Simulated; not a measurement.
# Ga2Se3 (alpha (ferroelectric) quintuple layer): band gap by G0W0 on HSE06, part 2 of 2

How far does one-shot GW move the HSE06 gap of Ga2Se3 (alpha (ferroelectric) quintuple layer)?

HSE06, then G0W0 on it, plane waves, PAW. Known limits of the many-body steps: finite bands, screening cutoff and k mesh; no spin-orbit coupling in G0W0; d shells not analysed; screening cutoff under 40 eV.

So far. Step 2 (HSE06 levels on the mesh and at listed points): Over mesh and listed points the gap is 1.792 eV, from k = (0.150, 0.000, 0.000) to k = Γ. The least direct gap found is 2.030 eV, at k = Γ. On the 3×3×1 mesh alone the same run gives 1.957 eV, so that mesh misses an edge of HSE06: 1.957 − 1.792 = +0.165 eV. The program's warnings for this run: metallic iterate; xc potential rough in thin density.

In doubt: masses and optical values from hybrid runs of this build are listed as unsure (step 3), which bears on the screening that GW takes from such a start.

### Step 3. G0W0 on the 6×6×1 mesh

G0W0 replaces the xc potential by a self-energy built once from the orbitals of the start. Levels are corrected in the window of bands that the input names, at points of the mesh.

This step: G0W0 on HSE06, plane waves, PAW; PAW set soft_1.

Input file input.yaml:

```yaml
crystal:
  lattice:
    - [3.8423570834, 0.0, 0.0]
    - [-1.9211785417, 3.3275788446, 0.0]
    - [0.0, 0.0, 35.9]
  atoms:
    - { symbol: Se, position: [0.0, 0.0, 0.5884270315] }
    - { symbol: Ga, position: [0.3333333333, 0.6666666667, 0.556571838] }
    - { symbol: Se, position: [0.3333333333, 0.6666666667, 0.4908311595] }
    - { symbol: Ga, position: [0.6666666667, 0.3333333333, 0.4462090722] }
    - { symbol: Se, position: [0.0, 0.0, 0.4115729685] }
  periodic: [true, true, false]
kpoints:
  mp_grid: { grid: [6, 6, 1] }
hamiltonian:
  xc: hse06
  pseudopotentials: { kind: paw, paw: { folder: soft_1 } }
scf:
  occupations: { method: fixed }
gw:
  n_empty_bands: 253
  ecut_chi: 39.0
  qp_bands: [v2, c2]
  qp_kpoints: band_edges
  screening: { model: contour_deformation }
```

Launch:

```sh
> dft run input.yaml --threads 4 --pin off --max-ram 17510MiB --backend cpu --events-out ev --progress --plain --runs-dir out
```

Numbers of over 12 decimals in the logs are rounded to 6 here.

The program printed:

```text
[...]
Crystal: 5 atoms, lattice volume = 459.008 Å³
Basis set: ecut = 420 eV, 8927 PW (Γ)
Bands: 45, of which v1, the nominal top of the filled ones, is band 37 counted from 1 (36 counted from 0)
Symmetry: 6 space group operations
[...]
k-points: 7 of 36 (time reversal used)
[...]
SCF iter  16: F=-23975.850585 eV  HF=-23975.850589 eV  |F-HF|=3.93e-6  |Δ(HF+E_count)|=   6.40e-5  Δρ=3.54e-5  dr2=4.24e-6  ethr=3.83e-7  ⟨swp⟩=3.9  Hψ=745  notcnv=0
SCF 1 stopped early in 16 iterations: F = -23975.850585 eV  dr2 = 4.24e-6
[...]
Frozen-core exchange: fock
SCF iter   1: F=—  HF=-23981.445868 eV  |F-HF|=—  |Δ(HF+E_count)|=         —  Δρ=6.51e-3  dr2=1.01e-1  ethr=5.73e-8  ⟨swp⟩=18.3  Hψ=2296  notcnv=2
[...]
SCF iter  11: F=-23981.425646 eV  HF=-23981.425665 eV  |F-HF|=1.89e-5  |Δ(HF+E_count)|=   1.29e-5  Δρ=1.39e-5  dr2=2.13e-5  ethr=1.16e-8  ⟨swp⟩=4.6  Hψ=945  notcnv=0
SCF 2 stopped early in 11 iterations: F = -23981.425646 eV  dr2 = 2.13e-5
[...]
hybrid outer 1: dexx = +2.877e-2 eV, tail = 2.63e-4 eV
[...]
Frozen-core exchange: fock
SCF iter   1: F=—  HF=-23981.425619 eV  |F-HF|=—  |Δ(HF+E_count)|=         —  Δρ=3.37e-5  dr2=6.48e-6  ethr=1.78e-6  ⟨swp⟩=3.9  Hψ=731  notcnv=0
[...]
SCF iter   5: F=-23981.425625 eV  HF=-23981.425625 eV  |F-HF|=1.69e-8  |Δ(HF+E_count)|=   1.04e-7  Δρ=1.21e-6  dr2=1.60e-8  ethr=1.42e-11  ⟨swp⟩=2.7  Hψ=1584  notcnv=0
SCF 3 converged in 5 iterations: F = -23981.425625 eV  dr2 = 1.60e-8
[...]
NSCF: frozen V_eff on 7 k-points
Exchange-term sweep: 0 of 7 (spin, k) points
Exchange-term sweep: 1 of 7 (spin, k) points, by pair densities for want of memory
Exchange-term sweep: 2 of 7 (spin, k) points, by pair densities for want of memory
Exchange-term sweep: 3 of 7 (spin, k) points, by pair densities for want of memory
Exchange-term sweep: 4 of 7 (spin, k) points, by pair densities for want of memory
Exchange-term sweep: 5 of 7 (spin, k) points, by pair densities for want of memory
Exchange-term sweep: 6 of 7 (spin, k) points, by pair densities for want of memory
Exchange-term sweep: 7 of 7 (spin, k) points, by pair densities for want of memory
G₀W₀ screening: q 1/7
[... further progress lines ...]
[...]
Free energy (F): -23981.425625 eV
Frozen-core exchange: fock
[...]
Internal energy: -23981.425625 eV  (E = F + TS)
E sigma→0 (E₀):  -23981.425625 eV
Fermi energy:    -6.060099 eV
[...]
--- Band table (eV; the first three rows and the last of 7) ---
  k-point 0: bands = [... 33 lower, -6.4257, -6.4257, -6.2964, -6.2964, -4.3463, -3.2744, -1.5233]
  k-point 1: bands = [... 33 lower, -7.3912, -7.2048, -6.9447, -6.0601, -3.3415, -2.5482, -1.4953]
  k-point 2: bands = [... 33 lower, -8.1414, -7.9920, -7.1256, -6.2319, -3.8182, -3.1954, -1.9881]
  k-point 6: bands = [... 33 lower, -8.9830, -8.6621, -8.1086, -6.5546, -3.2661, -2.6620, -0.9866]
  the weakly bound empty levels are not read free of the cell's end (exact_exchange)
  guard bands above this table: 5 of the run's 45 bands. The solve was not asked for them (output.publish_guard_bands: true or output.eigenvalues: true publishes all)
--- G₀W₀: contour deformation, 6 samples at zero and on the imaginary axis and 2 off it, 36 q-points, 253 empty bands' worth ---
  eigenvalues of the whole cell's RPA ε∞ on this k-mesh (on a slab, of 1 + 4πα/V) = 1.2144, 2.6585, 2.6585; static W/v taken at q = 0 is 0.544373
  gw.qp_kpoints: band_edges: 5 of 7 stored k-points solved, in 1 pass; an edge of the gap read off the rows below is read off those points alone
    valence top: of the k-points left out ik 5 came nearest to being solved in a further pass, in band 37 (counted from 1, as in the quasiparticle table): it holds the edge there only if its correction is more favourable than any solved in that band by at least 0.582 eV; those differ by 0.071 eV
    conduction bottom: of the k-points left out ik 5 came nearest to being solved in a further pass, in band 38 (counted from 1, as in the quasiparticle table): it holds the edge there only if its correction is more favourable than any solved in that band by at least 0.868 eV; those differ by 0.224 eV
    ik  band        ε_KS         Σx   Σc(E_QP)       V_xc       Z   E_QP_lin       E_QP  E_QP is
     0    36     -6.2964   -17.8542     1.8827   -16.0473  0.7738    -6.2208    -6.2207  root
     0    37     -6.2964   -17.8542     1.8827   -16.0473  0.7738    -6.2208    -6.2207  root
     0    38     -4.3463   -10.0472    -2.6874   -13.5114  0.8034    -3.5601    -3.5696  root
     0    39     -3.2744   -10.0522    -2.9315   -13.7756  0.7998    -2.4717    -2.4825  root
     1    36     -6.9447   -16.8182     2.0293   -14.8018  0.7626    -6.9318    -6.9318  root
     1    37     -6.0601   -17.7926     1.8460   -16.0413  0.7762    -5.9656    -5.9654  root
     1    38     -3.3415   -10.5106    -2.8383   -14.2058  0.7928    -2.4707    -2.4847  root
     1    39     -2.5482    -9.7246    -3.0963   -13.6016  0.7884    -1.7541    -1.7676  root
     2    36     -7.1256   -16.8052     2.0716   -14.7509  0.7551    -7.1084    -7.1084  root
     2    37     -6.2319   -17.6951     1.8891   -15.8731  0.7739    -6.1649    -6.1648  root
     2    38     -3.8182    -9.2463    -2.7905   -12.7591  0.7966    -3.0873    -3.0959  root
     2    39     -3.1954    -9.2156    -3.0455   -13.0060  0.7939    -2.4402    -2.4506  root
     3    36     -7.0918   -16.7900     2.0900   -14.7199  0.7527    -7.0719    -7.0719  root
     3    37     -6.3558   -17.6541     1.9198   -15.7887  0.7724    -6.3013    -6.3013  root
     3    38     -4.1158    -9.3243    -2.6939   -12.7162  0.7973    -3.4103    -3.4179  root
     3    39     -3.7249    -9.2209    -2.9135   -12.8757  0.7985    -2.9742    -2.9837  root
     6    36     -8.1086   -17.0583     2.0520   -15.0333  0.7508    -8.0815    -8.0815  root
     6    37     -6.5546   -17.0485     2.0432   -15.0294  0.7626    -6.5306    -6.5306  root
     6    38     -3.2661    -8.5672    -2.9385   -12.1381  0.7931    -2.6266    -2.6337  root
     6    39     -2.6620    -9.9413    -3.0768   -13.8560  0.7874    -1.8081    -1.8240  root
```

The job ended after 12 min (4 threads of Arm Neoverse V1, shared host; peak memory 7.4 GiB; 45 min of CPU time).

Numbers from this step:

```
bands summed                                    : 290
plane waves in the screening matrix             : 211
q-points in the mesh                            : 36
G0W0 gap over the corrected points              : 2.396 eV
k of the valence top                            : 0, 0.1667, 0
k of the conduction bottom                      : 0, 0, 0
starting gap on the mesh                        : 1.714 eV
Z at the valence top                            : 0.7762
Z at the conduction bottom                      : 0.8034
least direct G0W0 gap over the corrected points : 2.651 eV
```

Over 5 of 7 irreducible mesh points the G0W0 gap is 2.396 eV, from k = (0.000, 0.167, 0.000) to k = Γ. The HSE06 gap of this run on the mesh is 1.714 eV. The two states that bound the G0W0 gap lie that far apart at the start, so the correction of the gap is 2.396 − 1.714 = +0.682 eV. The start of this run differs from the step before in mesh (3×3×1 and 6×6×1). The program's warnings for this run: metallic iterate.

Labels follow the order of the start: v1 is the top filled band, c1 the lowest empty one; levels that stay degenerate share a row, the window can cut a multiplet, doubted levels are not marked in this list, bands outside the window were not corrected, and the list may be a part of the corrected levels. The levels before and after the correction (eV, zero at the valence-band top of each column):

```
       conduction bottom  valence top
HSE06               1.71         0.00
 G0W0               2.40         0.00
```

```
                level  occupation  energy (eV)
HSE06         Γ v2-v1           2       -0.236
HSE06            Γ c1           0        1.714
HSE06            Γ c2           0        2.786
HSE06  (0 0.167 0) v2           2       -0.885
HSE06  (0 0.167 0) v1           2        0.000
HSE06  (0 0.167 0) c1           0        2.719
HSE06  (0 0.167 0) c2           0        3.512
 G0W0         Γ v2-v1           2       -0.255
 G0W0            Γ c1           0        2.396
 G0W0            Γ c2           0        3.483
 G0W0  (0 0.167 0) v2           2       -0.966
 G0W0  (0 0.167 0) v1           2        0.000
 G0W0  (0 0.167 0) c1           0        3.481
 G0W0  (0 0.167 0) c2           0        4.198
```

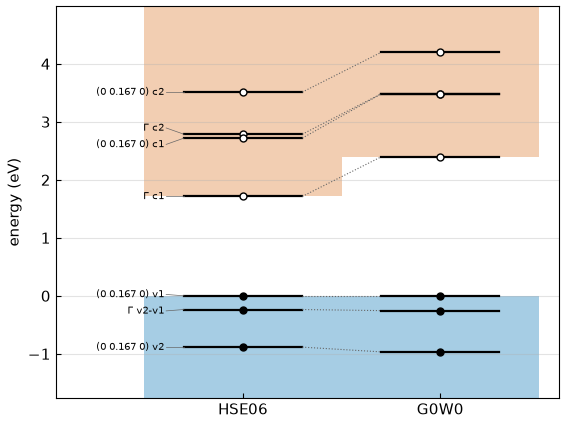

Levels before and after the correction. Shaded: valence and conduction bands. Filled marks are occupied levels, open marks empty ones.

The parts of the quasiparticle energy for the two states that bound the G0W0 gap, in eV on the run's own scale (QP = start + Σx + Σc − Vxc, with Σc at the quasiparticle energy):

```csv
edge,k,band,start,Σx,Σc,Vxc,Z,QP
valence top,"(0.000, 0.167, 0.000)",37,−6.060,−17.793,1.846,−16.041,0.776,−5.965
conduction bottom,Γ,38,−4.346,−10.047,−2.687,−13.511,0.803,−3.570
```

For a hybrid start, Vxc holds its share of exact exchange.

### Step 4. The runs together

Each gap is the least one over the points named; times are wall times on shared hosts, not benchmarks. A G0W0 time includes the run's own self-consistent start. Runs with listed points see these and the mesh alone, so an edge that moves elsewhere is missed.

| level | mesh | files, cutoff | bands summed, screening | points | gap (eV) | valence top | conduction bottom | least direct gap (eV) | time |
| --- | --- | --- | --- | --- | --- | --- | --- | --- | --- |
| HSE06 | 3×3×1 | soft_1 PAW, 420 eV | - | mesh and listed points | 1.792 | (0.150, 0.000, 0.000) | Γ | 2.030 | 90 s |
| G0W0@HSE06 | 6×6×1 | soft_1 PAW, 420 eV | 290, 39 eV | 5 of 7 irreducible mesh points | 2.396 | (0.000, 0.167, 0.000) | Γ | 2.651 | 12 min |

### Step 5. Results

```yaml
hse06_gap_over_mesh_and_listed_points: 1.792 eV, from k = (0.150, 0.000, 0.000) to k = Γ
g0w0_hse06_gap_over_5_of_7_irreducible_mesh_points: 2.396 eV, from k = (0.000, 0.167, 0.000) to k = Γ
gw_settings: 6×6×1 mesh, 253 empty bands, screening to 39 eV, PAW set soft_1 files
known_limits: finite bands, screening cutoff and k mesh; no spin-orbit coupling in G0W0; d shells not analysed; screening cutoff under 40 eV
```

In words: Over 5 of 7 irreducible mesh points the G0W0 gap is 2.396 eV, from k = (0.000, 0.167, 0.000) to k = Γ. The HSE06 gap of this run on the mesh is 1.714 eV. The two states that bound the G0W0 gap lie that far apart at the start, so the correction of the gap is 2.396 − 1.714 = +0.682 eV. The valence state moves by −5.965 − (−6.060) = +0.095 eV and the conduction state by −3.570 − (−4.346) = +0.776 eV, on the run's own scale; how far single levels stand from their limit in bands is not shown. Over mesh and listed points, HSE06 puts the valence top at k = (0.150, 0.000, 0.000), which is no corrected point. The start's gap on the mesh of the G0W0 run, 1.714 eV, is no wider than the 1.792 eV found there (the runs differ in mesh (3×3×1 and 6×6×1)), so it is not shown that this mesh misses an edge. Levels at other points were not corrected, so a lower G0W0 gap elsewhere in the zone is not ruled out. No second run with other bands and screening cutoff is shown, so the distance to the basis limit is not known. On another start, G0W0@PBE runs of this series (6×6×1 mesh, soft_1 PAW; not shown as steps) give 1.957 eV with 126 bands and 19.5 eV, 1.932 eV with 290 bands and 39 eV and 1.983 eV with 583 bands and 65 eV. G0W0 on other starts in this series, not shown as steps and not all at these settings: 1.932 eV on PBE (6×6×1, soft_1 PAW, 290 bands, 39 eV). Two runs of this series at another level, not shown as steps, test spin-orbit coupling. PBE+SOC against PBE: 0.925 − 0.928 = −0.003 eV. The runs also differ in mesh (6×6×1 and 9×9×1), so how much of this comes from spin-orbit coupling alone is not known. What spin-orbit coupling does to the G0W0 levels was not computed, so no sum with the G0W0 gap is formed. For the G0W0 step: the program's warnings for this run: metallic iterate. The G0W0 runs are scalar-relativistic. One-shot GW is known to converge slowly in bands for compounds with shallow d shells. The cell holds Ga; the filling of the d shell and its place against the gap were not analysed here. No pair of G0W0 runs that differ in the mesh alone is shown (6×6×1 is a supercell whose nearest images lie 23 Å apart), so the error from the mesh is not known here. G0W0 is shown with one set of atomic data (soft_1 PAW), so the error from the files is not known here. A screening cutoff under 40 eV is crude: G0W0@HSE06 with 290 bands at 39 eV.

[Paths, hosts, dates, memory and timing lines, banners, echoed tables and standing remarks are left out of the program output.]

[Logs are printed without paths, hosts, clocks, repeated set-up lines and the standing remarks that a program may print on its own settings, such as how far it seeks lower states.]

[Runs of the session that timed out or met a known fault of the program may be left out.]

[Cells called generated may have been cut or substituted from an entry of the Crystallography Open Database or the Materials Project.]

[Hosts, paths, dates, database ids (printed as entryN), source tags and the programs' standing remarks are cut or masked in the printed files.]
